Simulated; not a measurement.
# Hf3Si2: a trial structure relaxed, part 2 of 2

Aim: relax a trial structure of Hf3Si2 and see where it ends.

DFT PBE, scalar-relativistic, plane waves, PAW.

**4. Final relaxation**

The end of the coarse run is made exact in the group found at a tolerance of 0.06 Å and reduced to its primitive cell.

File input.yaml:

```yaml
crystal:
  lattice:
    - [4.8216707893, 0.0, 0.0]
    - [0.0, 4.8216707893, 0.0]
    - [0.0, 0.0, 4.8216707893]
  atoms:
    - { symbol: Hf, position: [0.0, 0.5, 0.5] }
    - { symbol: Hf, position: [0.5, 0.0, 0.5] }
    - { symbol: Hf, position: [0.5, 0.5, 0.0] }
    - { symbol: Si, position: [0.5, 0.5, 0.5] }
    - { symbol: Si, position: [0.0, 0.0, 0.0] }
basis:
  ecutwfc: 420
kpoints:
  mp_grid: { grid: [8, 8, 8] }
hamiltonian:
  xc: pbe
scf:
  occupations: { method: gaussian, width: 0.1 }
output:
  forces: true
  stress: true
  eigenvalues: true
  write_density: true
  write_potential: true
  elf: true
  volumetric_format: npy
relax:
  adjacent_minimum: "off"
  f_tol: 0.01
  max_steps: 80
  cell: { stress_tol: 0.05 }
```

The run is started by

```
> dft run input.yaml --threads 1 --pin off --max-ram 2560MiB --backend cpu --events-out ev --progress --plain --runs-dir out
```

The log of the run (excerpt; [...] marks lines left out):

```text
Warning: RAYON_NUM_THREADS=1 ignored (pool sized by the plan → 1); use --threads N
[...]
Pseudopotentials: kind: paw
Pseudopotential: Hf, paw, valence charge 26, recommended cutoff 420 eV (normal), Hf.paw
Pseudopotential: Si, paw, valence charge 4, recommended cutoff 420 eV (normal), Si.paw
Functional definition: PBE
[...]
Crystal: 5 atoms, lattice volume = 112.097 Å³
Basis set: ecut = 420 eV, 2109 PW (Γ), exchange–correlation on 72×72×72 points (8 copies of the dense FFT grid, shifted against one another)
Bands: 52, of which v1, the nominal top of the filled ones, is band 43 counted from 1 (42 counted from 0)
Symmetry: 48 space group operations
Space group: Pm-3m (ITA 221), of the structure as read, at distance tolerance 4.8e-5 Å
k-points: 35 of 512
[...]
SCF iter   1: F=—  HF=-48433.794937 eV  |F-HF|=—  |Δ(HF+E_count)|=         —  Δρ=4.25e-3  dr2=3.29e-2  ethr=1.77e-3  ⟨swp⟩=5.3  Hψ=5911  notcnv=0
[...]
  atom   3  Hf    -0.00000000    -0.00000000    -0.00000000
  atom   4  Si     0.00000000     0.00000000     0.00000000
  atom   5  Si    -0.00000000     0.00000000     0.00000000
[...]
--- Stress (GPa, compression-positive) ---
        0.027631       0.000000       0.000000
       -0.000000       0.027631       0.000000
        0.000000      -0.000000       0.027631
  P = ⅓ Tr σ = 0.0276 GPa (0.276 kbar)
--- Band table (eV; the first three rows and the last of 35) ---
[...]
--- Relaxed structure (1 steps of the walk, 1 accepted, 1 SCFs on fresh bases) ---
  F+E_penalty+E_count = -48433.78797514 eV   max|allowed force component| = 6.945e-29 eV/Å   (the final SCF, on the basis selected at the relaxed cell)
  cell:  # Å, volume = 112.0967 Å³
    - [4.8216707893, 0.0, 0.0]
    - [0.0, 4.8216707893, 0.0]
    - [0.0, 0.0, 4.8216707893]
  atoms:
    - { symbol: Hf, position: [0.0, 0.5, 0.5] }
    - { symbol: Hf, position: [0.5, 0.0, 0.5] }
    - { symbol: Hf, position: [0.5, 0.5, 0.0] }
    - { symbol: Si, position: [0.5, 0.5, 0.5] }
    - { symbol: Si, position: [0.0, 0.0, 0.0] }
```

Wall time 23 s (1 thread of Arm Neoverse V2, shared host); peak memory 0.46 GiB.

The steps of the relaxation:

```
step  E - E(step 1) (eV/cell)  largest force component (eV/Å)  pressure (GPa)  volume (Å³)
   1                   0.0000                          0.0000            0.03       112.10
   2                   0.0000                          0.0000            0.03       112.10
```

Step 1 is the start. Step 2 repeats the geometry before it on a plane-wave basis chosen anew for that cell, so its energy need not be comparable with the rows above.

|  | before | after | change |
| --- | --- | --- | --- |
| a (Å) | 4.822 | 4.822 | 0.0 % |
| b (Å) | 4.822 | 4.822 | 0.0 % |
| c (Å) | 4.822 | 4.822 | 0.0 % |
| volume (Å³/atom) | 22.42 | 22.42 | 0.0 % |
| shortest distance (Å) | 2.411 | 2.411 | 0.0 % |
| space group (0.01 Å) | Pm-3m | Pm-3m | same |

Forces and stress were held to the start's 48 operations: a distortion of lower symmetry was not tested.

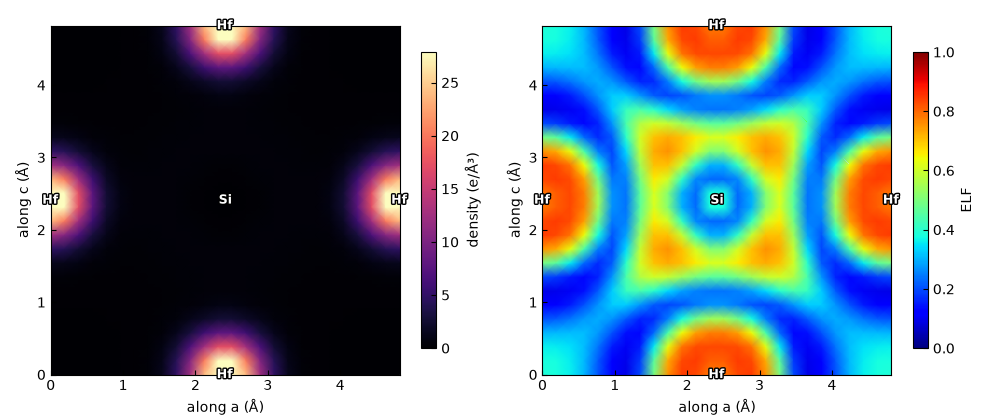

Density (left) and ELF (right) in a lattice plane of the grid's cell (edges 4.82 and 4.82 Å, at 0.500 of the third edge), which holds Hf and Si. Only atoms in the plane are labelled; the density scale stops at 27.88 e/Å³. Both are smooth fields of the valence electrons: close to the nuclei they are not physical.

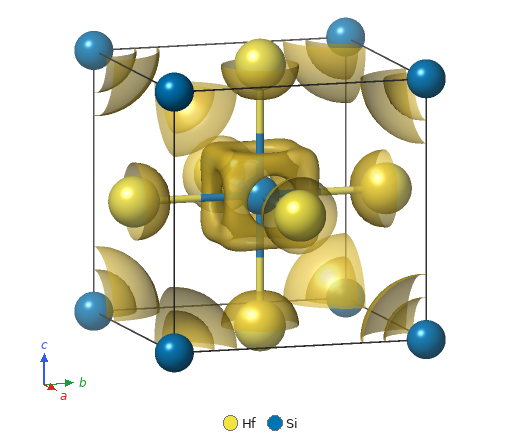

Surface of ELF = 0.72, drawn in one cell.

Maxima of ELF outside the ion cores: 0.78 beside Si, off the lines to its neighbours, 1.1 Å from Si; 0.78 in the shell around Si, 1.0 Å from Si.

**5. A further run, with the input changed**

input.yaml, as its differences from that of step 4:

```diff
@@ -13,2 +13,3 @@
   ecutwfc: 420
+  ecutrho_ratio: 2
 kpoints:
@@ -19,10 +20,7 @@
   occupations: { method: gaussian, width: 0.1 }
+  max_iter: 100
 output:
   forces: true
+  eigenvalues: true
   stress: true
-  eigenvalues: true
-  write_density: true
-  write_potential: true
-  elf: true
-  volumetric_format: npy
 relax:
```

The run is started by

```
> dft run input.yaml --threads 1 --pin off --max-ram 2560MiB --backend cpu --events-out ev --progress --plain --runs-dir out
```

The log of the run (excerpt; [...] marks lines left out):

```text
Warning: basis.ecutrho_ratio = 2 (ecutrho = 840 eV) is below the records' recommended 1680 eV
settings of this run that can trade accuracy for cost: basis.ecutrho_ratio < 4. Do not mix this run's numbers with those of runs without the same settings; the input reference describes each key
Warning: RAYON_NUM_THREADS=1 ignored (pool sized by the plan → 1); use --threads N
[...]
[... 4 set-up lines as earlier in the session ...]
[...]
Crystal: 5 atoms, lattice volume = 112.097 Å³
Basis set: ecut = 420 eV, 2109 PW (Γ), exchange–correlation on 60×60×60 points (8 copies of the dense FFT grid, shifted against one another)
Bands: 52, of which v1, the nominal top of the filled ones, is band 43 counted from 1 (42 counted from 0)
[... 1 set-up line as earlier in the session ...]
[...]
  atom   5  Si     0.00000000    -0.00000000     0.00000000
[...]
--- Stress (GPa, compression-positive) ---
        0.021050       0.000000       0.000000
        0.000000       0.021050      -0.000000
       -0.000000       0.000000       0.021050
  P = ⅓ Tr σ = 0.0210 GPa (0.210 kbar)
--- Band table (eV; the first three rows and the last of 35) ---
[...]
--- Relaxed structure (1 steps of the walk, 1 accepted, 1 SCFs on fresh bases) ---
  F+E_penalty+E_count = -48433.78756801 eV   max|allowed force component| = 1.266e-27 eV/Å   (the final SCF, on the basis selected at the relaxed cell)
  cell:  # Å, volume = 112.0967 Å³
    - [4.8216707893, 0.0, 0.0]
    - [0.0, 4.8216707893, 0.0]
    - [0.0, 0.0, 4.8216707893]
  atoms:
    - { symbol: Hf, position: [0.0, 0.5, 0.5] }
    - { symbol: Hf, position: [0.5, 0.0, 0.5] }
    - { symbol: Hf, position: [0.5, 0.5, 0.0] }
    - { symbol: Si, position: [0.5, 0.5, 0.5] }
    - { symbol: Si, position: [0.0, 0.0, 0.0] }
settings of this run that can trade accuracy for cost: basis.ecutrho_ratio < 4. Do not mix this run's numbers with those of runs without the same settings; the input reference describes each key
```

Wall time 34 s (1 thread of Arm Neoverse V2, shared host); peak memory 0.46 GiB.

**6. Can this result be trusted?**

This run ends as converged, with warnings (cutoff below recommended). Its log warns: «basis.ecutrho_ratio = 2 (ecutrho = 840 eV) is below the records' recommended 1680 eV»

Look at the input: basis.ecutrho_ratio is 2. What could go wrong: density grid too coarse. Here it did no harm, as the sound run's energy shows (within 1 meV an atom).

The way back: delete basis.ecutrho_ratio (the default then holds).

```tsv
run	ending	energy change	pressure (GPa)	gap (eV)	force (eV/Å)	cycles	time
step 4	converged	0	0.0	0.00	0.00	-	23 s
altered	converged	+0.1 meV/atom	0.0	0.00	0.00	-	34 s
```

Changing the numerical grids leaves the energy as it was (+0.1 meV/atom).

**7. Results**

This closing draws on all 2 parts. Changes of volume or cell count from the first structure of part 1.

```
                              quantity                                                                      value
symmetry at the end (tolerance 0.05 Å)                                                space group Pm-3m (No. 221)
                     conventional cell  a = 4.822 Å, b = 4.822 Å, c = 4.822 Å, α = 90.00°, β = 90.00°, γ = 90.00°
                                volume                                                              22.42 Å³/atom
              energy over the elements                                                              +0.38 eV/atom
                       gap on the mesh                                                               none (metal)
```

What this shows: The space group Pm-3m (No. 221) is kept, and the volume per atom grows by 6.6 % from the first guess. With a positive formation energy it can't be a ground state. No finished test with a distortion of lower symmetry is shown, so the end may be a saddle point. The runs treat Hf without spin-orbit coupling.
